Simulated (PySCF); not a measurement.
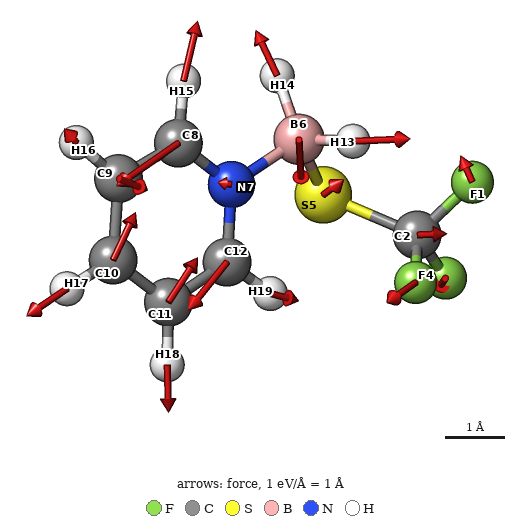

Starting geometry of C6H7BF3NS with the computed forces as red arrows. A ball-and-stick model, seen at a tilt.

The start comes from GFN2-xTB. Its atoms were then displaced at random by about 0.01 Å.

The calculation used PySCF 2.14.0, density-fitted response routines, PBE0-D3(BJ)/def2-SVP geometry optimisation, gas phase. 

### Is this structure relaxed? If not, where do the atoms go?

It isn't relaxed: the largest force vector, on a C atom, is 1.62 eV/Å. The final displacements have little in common with the starting forces (cosine between the two patterns 0.18). The atom that moves furthest after the best rigid fit is an F atom (0.30 Å). Largest moves by element: F 0.30 Å, S 0.18 Å, H 0.14 Å, B 0.07 Å, C 0.07 Å, N 0.02 Å. Near-neighbour distances that change, for instance: B–N 1.560 → 1.611 Å, B–H 1.168 → 1.216 Å, B–S 1.946 → 1.901 Å, C–H 1.064 → 1.091 Å. Bond angles that change, for instance: N–B–H 109.0° → 105.7°, S–B–N 107.6° → 110.7°, C–C–H 120.0° → 122.8°. The energy falls by 0.206 eV in 8 geometry steps. Cost: 3.3 min on 1 thread of Arm Neoverse V2 (shared host).
